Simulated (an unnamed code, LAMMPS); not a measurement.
# A vacancy of Si at several sites of glassy Ca3Al2Si3O12 (120 atoms), part 2 of 3

At which site of glassy Ca3Al2Si3O12 (120 atoms) does a vacancy of Si cost least, and what about the site decides it?

unnamed code; Kohn-Sham DFT, PBE, PAW (set soft_2), plane waves.

The cell: 12 Al, 18 Ca, 72 O and 18 Si. The quench rate of 10 K/ps is many orders above laboratory rates. The starting topology of bonds comes from the classical model. Only the Γ point is sampled, in a cell whose shortest periodic width is 12 Å.

So far. Step 2 (Single point at the start): The r.m.s. force at the start is 1.5 eV/Å. Step 3 (Relaxation): The relaxation converged after 13 steps, 12.3 eV below its start, with a largest force component of 0.021 eV/Å.

### Step 4. Single point at the relaxed geometry

One more single point at the end of the walk gives the fuller output and checks the residual forces.

File input.yaml:

```yaml
crystal:
  lattice:
    - [11.66705, 0.0, 0.0]
    - [0.0, 11.66705, 0.0]
    - [0.0, 0.0, 11.66705]
  atoms:
    - { symbol: Al, position: [0.1579, 0.82654, 0.66402] }
    - { symbol: Al, position: [0.41268, 0.87627, 0.31815] }
    - { symbol: Al, position: [0.00935, 0.94571, 0.89256] }
    - { symbol: Al, position: [0.6026, 0.29872, 0.50153] }
    - { symbol: Al, position: [0.7605, 0.20226, 0.91827] }
    - { symbol: Al, position: [0.16695, 0.37322, 0.09341] }
    [... 108 atom lines left out ...]
    - { symbol: Si, position: [0.96208, 0.71039, 0.53826] }
    - { symbol: Si, position: [0.07995, 0.15609, 0.73194] }
    - { symbol: Si, position: [0.34245, 0.01507, 0.10912] }
    - { symbol: Si, position: [0.57622, 0.72965, 0.4595] }
    - { symbol: Si, position: [0.40936, 0.46437, 0.14331] }
    - { symbol: Si, position: [0.71476, 0.74323, 0.2562] }
kpoints:
  mp_grid: { grid: [1, 1, 1] }
hamiltonian:
  xc: pbe
scf:
  occupations: { method: gaussian, width: 0.025 }
output:
  forces: true
  stress: true
  populations: intrinsic
  dos:
    method: { smearing: { sigma: 0.1 } }
    de: 0.1
    projected: { site_lists: { Al: [Al], Ca: [Ca], O: [O], Si: [Si] } }
  eigenvalues: true
  write_density: true
  write_potential: true
  volumetric_format: npy
```

Launch:

```bash
$ dft run input.yaml --threads 4 --pin off --max-ram 8192MiB --backend cpu --events-out ev --progress --plain --runs-dir out
```

Numbers of over 12 decimals in the logs are rounded to 6 here.

What it wrote:

```text
[...]
Crystal: 120 atoms, lattice volume = 1588.119 Å³
Basis set: ecut = 420 eV, 31103 PW (Γ), exchange–correlation on 160×160×160 points (8 copies of the dense FFT grid, shifted against one another)
Bands: 480, of which v1, the nominal top of the filled ones, is band 360 counted from 1 (359 counted from 0)
Symmetry: 1 space group operations
[...]
k-points: 1
[...]
SCF iter   1: F=—  HF=-91624.804283 eV  |F-HF|=—  |Δ(HF+E_count)|=         —  Δρ=1.90e-3  dr2=7.58e-2  ethr=1.77e-3  ⟨swp⟩=6.0  Hψ=2058  notcnv=0  defer=111
[...]
SCF iter   9: F=-91624.812814 eV  HF=-91624.812814 eV  |F-HF|=2.28e-8  |Δ(HF+E_count)|=   8.76e-8  Δρ=1.82e-6  dr2=5.40e-8  ethr=1.39e-11  ⟨swp⟩=19.0  Hψ=4475  notcnv=0
SCF 1 converged in 9 iterations: F = -91624.812814 eV  dr2 = 5.40e-8
[...]
SCF converged after 9 iterations
Free energy (F): -91624.812814 eV
[...]
Internal energy: -91624.812814 eV  (E = F + TS)
E sigma→0 (E₀):  -91624.812814 eV
Fermi energy:    6.861043 eV
[...]
--- Forces (eV/Å), atoms counted from 1 ---
  atom   1  Al    -0.00275653     0.00210133    -0.01230289
  atom   2  Al    -0.00636753     0.01267153    -0.00899767
  atom   3  Al     0.01459985    -0.00152528    -0.00540998
  atom   4  Al     0.01018073    -0.00250416    -0.00816997
  atom   5  Al     0.00716596    -0.02122806     0.00081340
  atom   6  Al     0.00083219     0.00443884    -0.00114271
  atom   7  Al     0.00279665    -0.00068201    -0.00847212
  atom   8  Al     0.00995408    -0.00260442    -0.00577831
  atom   9  Al    -0.00582741     0.00492511    -0.00379264
  atom  10  Al    -0.00938550     0.00297442    -0.00139360
  atom  11  Al    -0.01151601     0.00828597    -0.00318292
  atom  12  Al     0.01620656    -0.00657484    -0.00618114
  atom  13  Ca    -0.00078953     0.00032896     0.00381057
  atom  14  Ca     0.00097254     0.00403059    -0.00020726
[...]
atom 119  Si    -0.00782192    -0.01124858    -0.01070901
  atom 120  Si    -0.00644040     0.01367012     0.00177142
  max |Σ_I F_I| component: 3.67e-4 eV/Å
--- Stress (GPa, compression-positive) ---
        1.018770      -1.353744       0.246599
       -1.353739      -0.115737      -0.969638
        0.246601      -0.969633      -0.409183
  P = ⅓ Tr σ = 0.1646 GPa (1.646 kbar)
--- Band table (eV) ---
[...]
--- intrinsic populations: 120 sites ---
  site symbol       q [e]
     0     Al      1.7937
     1     Al      1.7148
     2     Al      1.8018
[...]
119     Si      2.3993
  spilling = 0.000000 (of n_electrons = 720.000000)
```

Elapsed: 29 s, on 4 threads of Arm Neoverse V2, shared host; peak memory 2.3 GiB.

Read from the output:

```yaml
free_energy: -91624.8128 eV
free_energy_per_atom: -763.5401 eV/atom
scf_cycles: 9
pressure: 0.1646 GPa
r_m_s_force_component: 0.00646 eV/Å
longest_force: 0.03252 eV/Å
fermi_energy: 6.861 eV
spacing_of_highest_filled_and_lowest_empty_level: 3.934 eV
```

### Step 5. Vacancy of Si, site Si111

The site has 4 bonded neighbours (O4) at 1.66 Å on average, by cutoffs that count no bonds between two metal atoms or like ions. The change is made in the relaxed cell and the atoms are relaxed again, with spin allowed.

File input.yaml:

```yaml
crystal:
  lattice:
    - [11.66705, 0.0, 0.0]
    - [0.0, 11.66705, 0.0]
    - [0.0, 0.0, 11.66705]
  atoms:
    [... atom lines 1 to 107 left out ...]
    - { symbol: Si, position: [0.36572, 0.71327, 0.80229] }
    - { symbol: Si, position: [0.79909, 0.30432, 0.68451] }
    - { symbol: Si, position: [0.3065, 0.02557, 0.53024] }
    - { symbol: Si, position: [0.80008, 0.77113, 0.87338] }
    - { symbol: Si, position: [0.72147, 0.2507, 0.25669] }
    - { symbol: Si, position: [0.0055, 0.18482, 0.04353] }
    - { symbol: Si, position: [0.96208, 0.71039, 0.53826] }
    [... atom lines 115 to 119 left out ...]
magnetization:
  spin_polarized: true
kpoints:
  mp_grid: { grid: [1, 1, 1] }
hamiltonian:
  xc: pbe
scf:
  occupations: { method: fermi_dirac, width: 0.025 }
  lower_state_search: "off"
output:
  forces: true
  eigenvalues: true
relax:
  f_tol: 0.05
  max_steps: 90
```

What it wrote:

```text
[...]
Crystal: 119 atoms, lattice volume = 1588.119 Å³
Basis set: ecut = 420 eV, 31103 PW (Γ), exchange–correlation on 160×160×160 points (8 copies of the dense FFT grid, shifted against one another)
Bands: 479, of which v1, the nominal top of the filled ones, is band 358 counted from 1 (357 counted from 0)
Symmetry: 1 space group operations
[...]
k-points: 1
[...]
Starting moments: Σ|m| = 2.4 μB on 4 of 119 sites
[...]
SCF iter   1: F=—  HF=-91042.479586 eV  |F-HF|=—  |Δ(HF+E_count)|=         —  Δρ=4.72e-2 (↑4.53e-2 ↓4.72e-2)  dr2=2.23e2  dr2_m=5.33e-1  M=2.253 μB ∫|m|=2.810 μB  β_m=0.30  ethr=3.10e-3  ⟨swp⟩=9.0  Hψ=4793  notcnv=0  defer=84
[...]
spin=Collinear: Resta preconditioning applied to the charge; magnetization (m = ρ↑ − ρ↓) channel mixes plain (no charge-response kernel on spin).
SCF iter   2: F=—  HF=-91006.594551 eV  |F-HF|=—  |Δ(HF+E_count)|=    3.59e1  Δρ=3.43e-2 (↑2.96e-2 ↓3.43e-2)  dr2=1.25e2  dr2_m=5.45e-1  M=2.175 μB ∫|m|=2.446 μB  β_m=0.30  ethr=3.10e-3  ⟨swp⟩=3.0  Hψ=1806  notcnv=0  defer=228
[...]
spin=Collinear: Kerker preconditioning applied to the charge; magnetization (m = ρ↑ − ρ↓) channel mixes plain (no charge-response kernel on spin).
SCF iter   3: F=—  HF=-90993.596258 eV  |F-HF|=—  |Δ(HF+E_count)|=    1.30e1  Δρ=2.24e-2 (↑2.14e-2 ↓2.24e-2)  dr2=6.50e1  dr2_m=3.70e-1  M=3.076 μB ∫|m|=3.280 μB  β_m=1.00  ethr=3.10e-3  ⟨swp⟩=3.0  Hψ=1370  notcnv=0  defer=227
SCF iter   4: F=—  HF=-90979.334624 eV  |F-HF|=—  |Δ(HF+E_count)|=    1.43e1  Δρ=2.94e-2 (↑1.55e-2 ↓2.94e-2)  dr2=4.54e1  dr2_m=1.47e0  M=2.852 μB ∫|m|=3.166 μB  β_m=0.30  ethr=3.10e-3  ⟨swp⟩=4.5  Hψ=2231  notcnv=0  defer=224
[...]
SCF iter  13: F=—  HF=-90974.199794 eV  |F-HF|=—  |Δ(HF+E_count)|=   1.53e-2  Δρ=1.82e-3 (↑1.77e-3 ↓1.82e-3)  dr2=2.10e-1  dr2_m=3.36e-2  M=4.000 μB ∫|m|=4.188 μB  β_m=0.30  ethr=3.97e-5  ⟨swp⟩=3.0  Hψ=1548  notcnv=0  defer=230
[...]
spin-set hold released at iteration 13 (site moments contracting): the magnetisation degrees of freedom join the quasi-Newton model from the next iteration; the mixer history was flushed
SCF iter  14: F=—  HF=-90974.209527 eV  |F-HF|=—  |Δ(HF+E_count)|=   9.73e-3  Δρ=2.83e-3 (↑1.29e-3 ↓2.83e-3)  dr2=2.10e-1  dr2_m=5.46e-2  M=4.000 μB ∫|m|=4.193 μB  β_m=0.64  ethr=2.94e-5  ⟨swp⟩=3.0  Hψ=955  notcnv=0  defer=230
[...]
SCF iter  16: F=—  HF=-90974.241901 eV  |F-HF|=—  |Δ(HF+E_count)|=   2.89e-2  Δρ=5.16e-3 (↑6.63e-4 ↓5.16e-3)  dr2=7.12e-1  dr2_m=9.25e-2  M=4.000 μB ∫|m|=4.210 μB  β_m=0.38  ethr=2.93e-5  ⟨swp⟩=3.0  Hψ=1206  notcnv=0  defer=230
[...]
SCF iter  23: F=—  HF=-90974.200670 eV  |F-HF|=—  |Δ(HF+E_count)|=   2.36e-6  Δρ=8.14e-5 (↑1.49e-5 ↓8.14e-5)  dr2=1.40e-4  dr2_m=2.25e-5  M=4.000 μB ∫|m|=4.203 μB  β_m=0.44  ethr=2.74e-8  ⟨swp⟩=2.0  Hψ=1173  notcnv=0  defer=225
SCF iter  24: F=-90974.200663 eV  HF=-90974.200667 eV  |F-HF|=4.62e-6  |Δ(HF+E_count)|=   2.54e-6  Δρ=3.19e-5 (↑7.78e-6 ↓3.19e-5)  dr2=1.28e-5  dr2_m=4.26e-6  M=4.000 μB ∫|m|=4.203 μB  ethr=8.73e-9  ⟨swp⟩=14.0  Hψ=5771  notcnv=0
SCF 1 converged in 24 iterations: F = -90974.200663 eV  dr2 = 1.28e-5
[...]
relax step   1: F+E_penalty+E_count = -90974.20066261 eV  Δ(F+E_penalty+E_count) = +0.000e0 eV  max|allowed force component| = 1.116e0 eV/Å  Δτ_max = 0.0000 Å  (24 SCF iters, dr2 threshold 6.25e-5 eV, accepted)
[... from here on, the SCF cycles and remarks between the steps are left out ...]
relax step   2: F+E_penalty+E_count = -90974.77112310 eV  Δ(F+E_penalty+E_count) = -5.705e-1 eV  max|allowed force component| = 6.659e-1 eV/Å  Δτ_max = 0.1949 Å  (16 SCF iters, dr2 threshold 7.78e-5 eV, accepted)
relax step   3: F+E_penalty+E_count = -90975.12052067 eV  Δ(F+E_penalty+E_count) = -3.494e-1 eV  max|allowed force component| = 5.589e-1 eV/Å  Δτ_max = 0.1905 Å  (16 SCF iters, dr2 threshold 2.77e-5 eV, accepted)
relax step   4: F+E_penalty+E_count = -90975.38204470 eV  Δ(F+E_penalty+E_count) = -2.615e-1 eV  max|allowed force component| = 6.009e-1 eV/Å  Δτ_max = 0.2000 Å  (13 SCF iters, dr2 threshold 1.00e-4 eV, accepted)
relax step   5: F+E_penalty+E_count = -90975.62346325 eV  Δ(F+E_penalty+E_count) = -2.414e-1 eV  max|allowed force component| = 2.822e-1 eV/Å  Δτ_max = 0.1950 Å  (12 SCF iters, dr2 threshold 1.00e-4 eV, accepted)
relax step   6: F+E_penalty+E_count = -90975.64401813 eV  Δ(F+E_penalty+E_count) = -2.055e-2 eV  max|allowed force component| = 1.586e0 eV/Å  Δτ_max = 0.1951 Å  (15 SCF iters, dr2 threshold 1.76e-5 eV, accepted)
relax step   7: F+E_penalty+E_count = -90975.66897074 eV  Δ(F+E_penalty+E_count) = -2.495e-2 eV  max|allowed force component| = 3.888e-1 eV/Å  Δτ_max = 0.2000 Å  (14 SCF iters, dr2 threshold 1.00e-4 eV, accepted)
relax step   8: F+E_penalty+E_count = -90975.80258902 eV  Δ(F+E_penalty+E_count) = -1.336e-1 eV  max|allowed force component| = 3.175e-1 eV/Å  Δτ_max = 0.1444 Å  (13 SCF iters, dr2 threshold 9.45e-6 eV, accepted)
relax step   9: F+E_penalty+E_count = -90975.57671444 eV  Δ(F+E_penalty+E_count) = +2.259e-1 eV  max|allowed force component| = 6.190e-1 eV/Å  Δτ_max = 0.2000 Å  (21 SCF iters, dr2 threshold 6.30e-6 eV, rejected (line search))
relax step  10: F+E_penalty+E_count = -90975.83563546 eV  Δ(F+E_penalty+E_count) = -3.305e-2 eV  max|allowed force component| = 8.378e-2 eV/Å  Δτ_max = 0.0459 Å  (19 SCF iters, accepted)
relax step  11: F+E_penalty+E_count = -90975.83566128 eV  Δ(F+E_penalty+E_count) = -2.582e-5 eV  max|allowed force component| = 1.090e-1 eV/Å  Δτ_max = 0.1000 Å  (17 SCF iters, accepted)
relax step  12: F+E_penalty+E_count = -90975.84410310 eV  Δ(F+E_penalty+E_count) = -8.442e-3 eV  max|allowed force component| = 3.999e-2 eV/Å  Δτ_max = 0.0339 Å  (16 SCF iters, accepted)
SCF converged after 16 iterations
Magnetization: 3.9848 μB (359.9924 up, 356.0076 down)
Absolute magnetization: 4.2956 μB (∫|ρ↑−ρ↓|, with the PAW one-centre terms)
[...]
Per-site moments (μB) at R_I (Å): [(-4.1336161127664785e-5, 0.726510), (0.000308677, 0.709912), (-0.000457371, 0.747545), (0.000104793, 0.745598), (-9.626991029256989e-6, 0.720287), [...]
Free energy (F): -90975.844103 eV
[...]
Internal energy: -90975.819045 eV  (E = F + TS)
E sigma→0 (E₀):  -90975.831574 eV
Entropy (-TS):   -0.025058 eV (-0.211 meV/atom)
Fermi energy:    4.740086 eV
[...]
Σ components = -90975.844103   (vs F -90975.844103, Δ=0.00e0)
--- Forces (eV/Å), atoms counted from 1 ---
  atom   1  Al    -0.01110808     0.00048920    -0.02137155
  atom   2  Al     0.00002175     0.00843120     0.00175411
  atom   3  Al    -0.00578651     0.00341681     0.01124470
  atom   4  Al    -0.01525727     0.00195825     0.00936855
[...]
atom 119  Si    -0.00371972     0.01121024    -0.00334785
  max |Σ_I F_I| component: 1.17e-4 eV/Å
--- Band table (eV) ---
[...]
--- Relaxed structure (12 steps of the walk, 11 accepted, 0 SCFs on fresh bases) ---
  F+E_penalty+E_count = -90975.84410310 eV   max|allowed force component| = 3.999e-2 eV/Å
  atoms:
    - { symbol: Al, position: [0.162567, 0.829776, 0.662239] }
    - { symbol: Al, position: [0.414638, 0.888548, 0.315450] }
    - { symbol: Al, position: [0.012708, 0.943173, 0.888238] }
    - { symbol: Al, position: [0.600158, 0.299543, 0.500181] }
[...]
- { symbol: Si, position: [0.713244, 0.745757, 0.255477] }
```

The job ended after 12 min (4 threads; peak memory 3.9 GiB; 47 min of CPU time).

The relaxation converged after 12 steps, 1.64 eV below its start, with a largest force component of 0.040 eV/Å.

The surroundings of the place of the removed atom, after relaxation: 10 atoms, nearest first, with positions taken from that point. Atoms keep their numbers of the cell before the removal, where the removed atom was number 111.

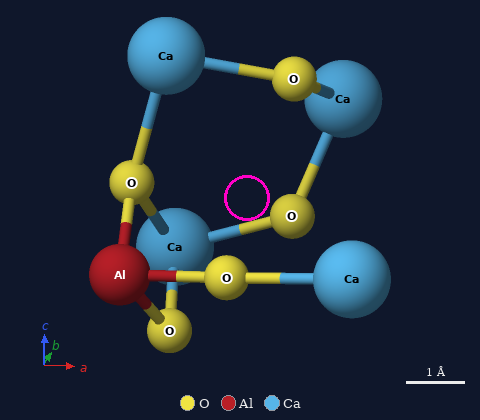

The atoms of the table, within 3.0 Å (arrows a, b, c point along x, y, z); some may hide others. A ring marks the centre wherever it is empty.

```
atom      x      y      z  distance (Å)  bonds  moment (μB)
 O47  -0.05  -1.58  -1.00          1.87      3         0.67
 O67   0.54   1.62  -0.76          1.87      3         0.14
 O49  -2.02  -0.09   0.14          2.02      4         0.52
 O62   0.71   0.41   2.09          2.25      3         0.75
Al12  -1.95  -1.50  -1.12          2.70      6        -0.01
 O57  -1.24  -0.30  -2.42          2.74      3         0.33
Ca25  -1.53   1.79  -1.53          2.81      7         0.00
Ca17  -1.48  -0.10   2.49          2.90      7         0.00
Ca13   1.23   2.50   1.17          3.02      6         0.00
Ca30   2.21  -1.94  -0.74          3.03      6         0.00
```

The column of bonds counts only the pairs O-Ca within 3.18 Å, O-Si within 2.08 Å, O-Al within 2.27 Å; other neighbours, such as metal atoms beside each other in a compound, aren't counted, and periodic images can show an atom twice.

The largest move is 0.69 Å, by O47.

(Continued in part 3 of 3.)

[Logs are printed without paths, hosts, clocks, repeated set-up lines and the standing remarks that a program may print on its own settings, such as how far it seeks lower states.]

[Hosts, paths, dates, database ids (printed as entryN), source tags and the programs' standing remarks are cut or masked in the printed files.]
